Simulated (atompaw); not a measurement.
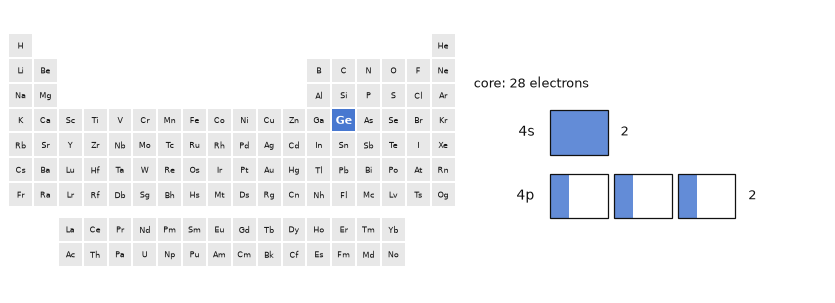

Fig. 1: Left, the place of germanium in the periodic table; right, the valence shells of the reference configuration: a box for each of the 2l + 1 orbitals, shaded by the share of the shell that is filled, with the electron count at the right.

**Pseudopotential generation for Ge**

- system: germanium (Ge, Z = 32), core [Ar] 3d10, reference valence 4s2 4p2, valence charge 4.
- method: PAW (atompaw) potential, PBE, scalar-relativistic, made with atompaw 4.2.0.5

### Input file
```
Ge 32
GGA-PBE scalarrelativistic loggrid 1500 logderivrange -3 5 201
4 4 3 0 0 0
4 1 2
0 0 0
c
c
c
v
c
c
v
c
2
2.00 1.45 1.35 1.60
y
4.25
n
y
2.55
n
y
0.1
y
1.05
n
custom polynom2 7 10 vanderbiltortho sinc
3 0 ultrasoft
2.00
2.00
2.00
2.00
2.00
2.00
```

The lines that ask for output files, and the closing END, are left off the end of the input.

Run as:
```bash
atompaw < Ge.input > Ge.log
```

### Log
```
 Completed calculations for Ge (AE)

 Exchange-correlation type: GGA, Perdew-Burke-Ernzerhof

 Radial integration grid is logarithmic
 r0 =   2.6318935E-04 h =   8.4220592E-03   n =      1500 rmax =   8.0000000E+01

 Scalar relativistic calculation

 AEatom converged in  45 iterations
   nz     =  32.00
   delta  =       7.277301957994E-17

 All Electron Orbital energies:
  n  l      occupancy      energy
  1  0      2.0000000E+00 -8.0563144E+02
  2  0      2.0000000E+00 -1.0082498E+02
  3  0      2.0000000E+00 -1.2383854E+01
  4  0      2.0000000E+00 -8.6224754E-01
  2  1      6.0000000E+00 -8.8103621E+01
  3  1      6.0000000E+00 -8.4979466E+00
  4  1      2.0000000E+00 -2.8630833E-01
  3  2      1.0000000E+01 -2.1543072E+00

 Total energy
   Total                    :    -4197.66637632371203

 ---
 Completed calculations for Ge (SC)

 Exchange-correlation type: GGA, Perdew-Burke-Ernzerhof

 Radial integration grid is logarithmic
 r0 =   2.6318935E-04 h =   8.4220592E-03   n =      1500 rmax =   8.0000000E+01

 Scalar relativistic calculation

 SCatom converged in   1 iterations
   nz     =  32.00
   delta  =       4.478905227436E-17

 Valence Electron Orbital energies:
  n  l      occupancy      energy
   4  0      2.0000000E+00 -8.6224754E-01
   4  1      2.0000000E+00 -2.8630833E-01

 Total energy
   Total                    :    -4197.66637632421771
   Valence                  :     -163.78359029825984

 PAW parameters:
       lmax =            2
         rc =    1.9997784362637665
        irc =         1062
   rc_shape =    1.4520095610576165
    rc_vloc =    1.3573841032319487
    rc_core =    1.6064562000644875
   Vloc: Non norm-conserving form with l= 3;e=   0.0000E+00
   Projector type: improved polynomial pseudization + Vanderbilt ortho.
   Sinc^2 compensation charge shape zeroed at   1.4520E+00

 Number of basis functions     6
 No.   n  nodes  l      Energy         Cp coeff         Occ
  1    4    3    0   -0.8622475E+00  0.1964704E+02  0.2000000E+01
  2  999    4    0    0.4250000E+01  0.5959287E+00  0.0000000E+00
  3    4    2    1   -0.2863083E+00  0.2359122E+03  0.2000000E+01
  4  999    3    1    0.2550000E+01  0.2647985E+01  0.0000000E+00
  5  999    1    2    0.1000000E+00  0.2140713E+03  0.0000000E+00
  6  999    2    2    0.1050000E+01  0.1515376E+03  0.0000000E+00

 Eigenvalues of overlap operator (in the basis of projectors):
    1       -3.96585641E-02
    2        2.24356893E-02
    3        2.46823045E+00
    4        1.01251516E+02
    5        8.81025956E+02
    6        4.60562638E+04

The overlap operator has at least one negative eigenvalue!
It might be not positive definite...
Program is stopping.
This probably means that your projectors are too similar
or that your PAW basis is incomplete.
Advice: try to change your input parameters (f.i. : reference energies).
```

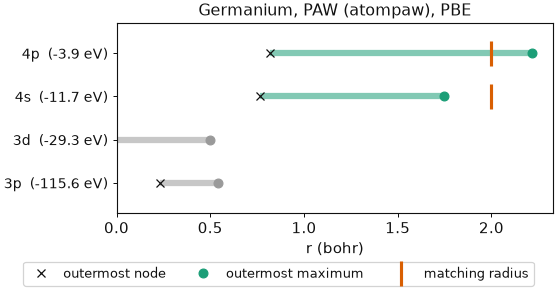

Fig. 2: Outer shells of the all-electron reference atom: each bar runs from the outermost node (or the nucleus) to the outermost maximum of u(r); the tick is the radius chosen for the pseudo-wave. Shells without a tick have no pseudo-wave of their own. Levels, nodes and maxima are from ld1.x, scalar-relativistic.

- Radii against the shells: 4s: 2.00 bohr, outside the maximum; 4p: 2.00 bohr, between node and maximum.

### Outcome

- outcome: ended with an error
- hardware: 1 CPU thread, shared host
- wall time: 7.4 s

### Diagnosis

The generator stopped with the message “atompaw: The overlap operator has at least one negative eigenvalue!”. In words: the overlap operator built from these waves and projectors is not positive definite.
